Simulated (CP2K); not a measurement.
# C2H6S (dimethyl sulfide) at GFN2-xTB

What is the vertical ionisation energy of C2H6S (dimethyl sulfide) at GFN2-xTB? 

The calculation is run with CP2K 2026.2.

4 further runs of the same task are left out: 1 that didn't finish, 3 set aside as unsound or not needed.

## 1. The molecule

The species is C2H6S (9 atoms), meant as a singlet with charge 0. SMILES: `CSC`. The coordinates come from a PBE0-D4/def2-TZVP relaxation.

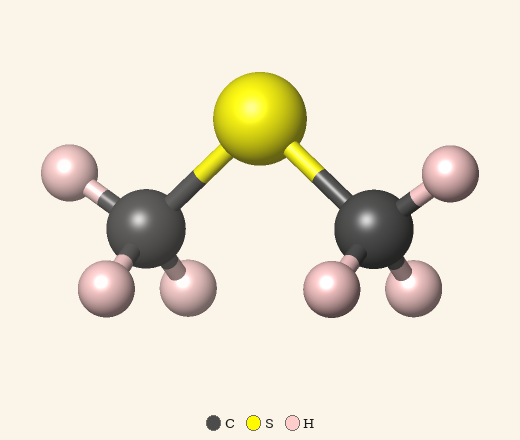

Viewed from a chosen angle; carbon dark grey, sulfur yellow, hydrogen pink.

## 2. The energy at GFN2-xTB

Contents of molecule.inp:

```
&GLOBAL
 PROJECT molecule
 RUN_TYPE ENERGY
 PRINT_LEVEL MEDIUM
&END GLOBAL

&FORCE_EVAL
 METHOD QUICKSTEP
 &DFT
  &QS
   METHOD XTB
   EPS_DEFAULT 1.0E-10
   &XTB
    GFN_TYPE TBLITE
    &TBLITE
     METHOD GFN2
    &END TBLITE
    CHECK_ATOMIC_CHARGES F
   &END XTB
  &END QS
  &POISSON
   PERIODIC NONE
   POISSON_SOLVER ANALYTIC
  &END POISSON
  # SCF settings
  &SCF
   SCF_GUESS ATOMIC
   EPS_SCF 1.0E-06
   MAX_SCF 150
   ADDED_MOS 4
   &DIAGONALIZATION
    ALGORITHM STANDARD
   &END DIAGONALIZATION
   &MIXING
    METHOD DIRECT_P_MIXING
    ALPHA 0.4
   &END MIXING
   &SMEAR ON
    METHOD FERMI_DIRAC
    ELECTRONIC_TEMPERATURE [K] 300
   &END SMEAR
  &END SCF
  &PRINT
   &MOMENTS
    PERIODIC F
    REFERENCE COM
    MAX_MOMENT 1
   &END MOMENTS
   &MO ON
    ENERGIES T
    OCCUPATION_NUMBERS T
    NDIGITS 6
    &EACH
     QS_SCF 0
    &END EACH
    ADD_LAST NUMERIC
   &END MO
   &HIRSHFELD OFF
   &END HIRSHFELD
  &END PRINT
 &END DFT
 # atoms, cell and kinds
 &SUBSYS
  # vacuum box
  &CELL
   ABC 18.7 19.5 19.2
   PERIODIC NONE
  &END CELL
  &COORD
   SCALED T
   C    0.47991176   0.55823077   0.46353906
   S    0.54950535   0.49503590   0.45814844
   C    0.53325401   0.45001026   0.53815365
   H    0.42716310   0.53424615   0.46488281
   H    0.48366578   0.58997949   0.41692969
   H    0.48672995   0.59090769   0.50924740
   H    0.47994385   0.42716923   0.53869531
   H    0.57283690   0.40909231   0.54165885
   H    0.53949465   0.48383590   0.58307031
  &END COORD
 &END SUBSYS
&END FORCE_EVAL
```

Run with:

```
OMP_NUM_THREADS=1 cp2k.psmp -i molecule.inp -o molecule.out
```

The program printed, shortened:

```text
CP2K| version string:                                       CP2K version 2026.2
[...]
 GLOBAL| Method name                                                        CP2K
[...]
 GLOBAL| Run type                                                         ENERGY
[...]
                             - Atoms:                                          9
[...]
                             - Spherical basis functions:                     23
[...]
 Number of electrons:                                                         20
[...]
  *** SCF run converged in    10 steps ***
[...]
  Fermi energy:                                                -0.22738544625087
[...]
 TB_DIPOLE| Moment [Debye]         -0.93880939       0.20716088       0.95881872
 TB_DIPOLE| Derivative [a.u.]       0.00000000       0.00000000       0.00000000
[...]
 ENERGY| Total FORCE_EVAL ( QS ) energy [hartree]            -10.570975990199607
[...]
```

Run time: 0.42 s. Hardware: 1 thread of Arm Neoverse N1, shared host; peak memory 0.14 GiB.

## 3. The doublet cation at the same level

Contents of qs.inp:

```
&GLOBAL
    PROJECT_NAME qs
    RUN_TYPE ENERGY
    PRINT_LEVEL MEDIUM
&END GLOBAL

&FORCE_EVAL
    METHOD Quickstep
    &DFT
        CHARGE 1
        MULTIPLICITY 2
        LSD T
        &QS
            METHOD XTB
            EPS_DEFAULT 1.0E-10
            &XTB
                GFN_TYPE TBLITE
                &TBLITE
                    METHOD GFN2
                &END TBLITE
                CHECK_ATOMIC_CHARGES F
            &END XTB
        &END QS
        &POISSON
            PERIODIC NONE
            POISSON_SOLVER ANALYTIC
        &END POISSON
        &SCF
            SCF_GUESS ATOMIC
            EPS_SCF 1.0E-06
            MAX_SCF 150
            ADDED_MOS 4
            &DIAGONALIZATION
                ALGORITHM STANDARD
            &END DIAGONALIZATION
            &MIXING
                METHOD DIRECT_P_MIXING
                ALPHA 0.4
            &END MIXING
            &SMEAR ON
                METHOD FERMI_DIRAC
                ELECTRONIC_TEMPERATURE [K] 300
            &END SMEAR
        &END SCF
        &PRINT
            &MOMENTS
                PERIODIC F
                REFERENCE COM
                MAX_MOMENT 1
            &END MOMENTS
            &MO ON
                ENERGIES T
                OCCUPATION_NUMBERS T
                NDIGITS 6
                &EACH
                    QS_SCF 0
                &END EACH
                ADD_LAST NUMERIC
            &END MO
            &HIRSHFELD OFF
            &END HIRSHFELD
        &END PRINT
    &END DFT
    &SUBSYS
        &CELL
            ABC [angstrom] 18.7 19.5 19.2
            PERIODIC NONE
        &END CELL
        &COORD
            SCALED T
            C    0.47991176   0.55823077   0.46353906
            S    0.54950535   0.49503590   0.45814844
            C    0.53325401   0.45001026   0.53815365
            H    0.42716310   0.53424615   0.46488281
            H    0.48366578   0.58997949   0.41692969
            H    0.48672995   0.59090769   0.50924740
            H    0.47994385   0.42716923   0.53869531
            H    0.57283690   0.40909231   0.54165885
            H    0.53949465   0.48383590   0.58307031
        &END COORD
    &END SUBSYS
&END FORCE_EVAL
```

Run with:

```
OMP_NUM_THREADS=1 cp2k.psmp qs.inp > qs.out
```

The program printed, shortened:

```text
CP2K| version string:                                       CP2K version 2026.2
[...]
 GLOBAL| Method name                                                        CP2K
[...]
 GLOBAL| Run type                                                         ENERGY
[...]
                             - Atoms:                                          9
[...]
                             - Spherical basis functions:                     23
[...]
 Number of electrons:                                                         10
[...]
  *** SCF run converged in    11 steps ***
[...]
  Fermi energy:                                                -0.60621649708177
[...]
 TB_DIPOLE| Moment [Debye]         -0.79476069       0.17536702       0.81172009
 TB_DIPOLE| Derivative [a.u.]       0.00000000       0.00000000       0.00000000
[...]
 ENERGY| Total FORCE_EVAL ( QS ) energy [hartree]            -10.093410071150004
[...]
```

Wall time 0.44 s (1 thread of Arm Neoverse N1, shared host); peak memory 0.14 GiB.

## 4. Summary of results

At GFN2-xTB:

| quantity | value |
| --- | --- |
| singlet C2H6S: total energy | -10.57098 Eh |
| singlet C2H6S: dipole moment (from atomic charges alone) | 1.36 D |
| singlet C2H6S: HOMO energy | -9.66 eV |
| singlet C2H6S: LUMO energy | -5.29 eV |
| singlet C2H6S: HOMO–LUMO gap | 4.37 eV |
| doublet cation: total energy | -10.09341 Eh |
| doublet cation: HOMO energy (highest over α and β) | -16.80 eV |
| doublet cation: LUMO energy (lowest over α and β) | -16.19 eV |
| vertical ionisation energy (to the doublet cation) | 12.995 eV |

**Reading.** The vertical ionisation energy comes to 13.00 eV (1254 kJ/mol). xTB total energies overstate such differences by several eV unless an empirical shift is taken off; none is applied here. The dipole (singlet C2H6S) comes from point charges on the atoms alone, without atomic dipoles, so it is partial.
